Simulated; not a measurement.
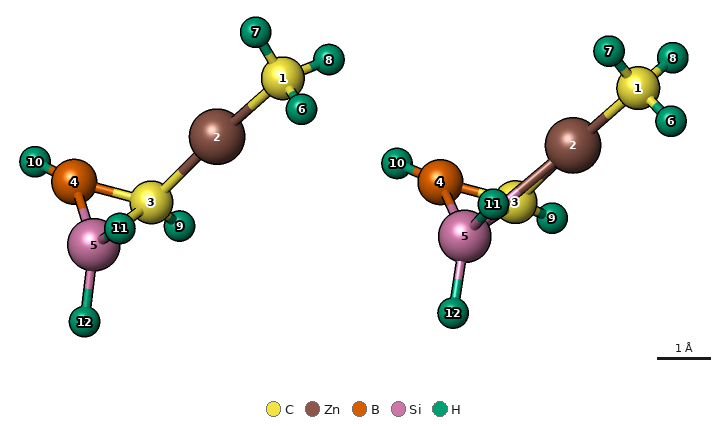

Two geometries of C2H7BSiZn, drawn at one scale. One is the start of a relaxation, the other its converged end. The picture is a ball-and-stick view, seen from a free direction.

Computed with RKS PBE0-D4/def2-TZVP. (force threshold 0.005 eV/Å; at most 150 steps)

**Which one is relaxed?**

The right one is the relaxed one. The start comes from GFN2-xTB. Over 25 accepted moves (27 points after the start) the energy falls by 27.3 kJ/mol. The largest force component goes from 0.94 to 0.0024 eV/Å. The line search rejected the trial steps at points 14, 20 of the run, counted from 0. The forces were under the threshold at step 18 (counted from 0), but the run went on from there. The largest move after the best rigid fit is that of H11, 0.51 Å. By element the largest moves are H 0.51 Å, Zn 0.26 Å, C 0.23 Å, Si 0.22 Å, B 0.13 Å. Among the contacts that change: Zn2–Si5 3.127 → 2.689 Å, C1–Zn2 2.037 → 1.936 Å, C3–B4 1.512 → 1.470 Å, Zn2–C3 2.014 → 1.976 Å. Bond angles that change, for instance: Zn2–C3–Si5 104.6° → 87.6°, Si5–C3–H9 130.9° → 142.9°, B4–C3–H9 123.0° → 131.0°. Cost: 96 s on 4 threads of Intel Xeon Platinum 8488C (shared host).
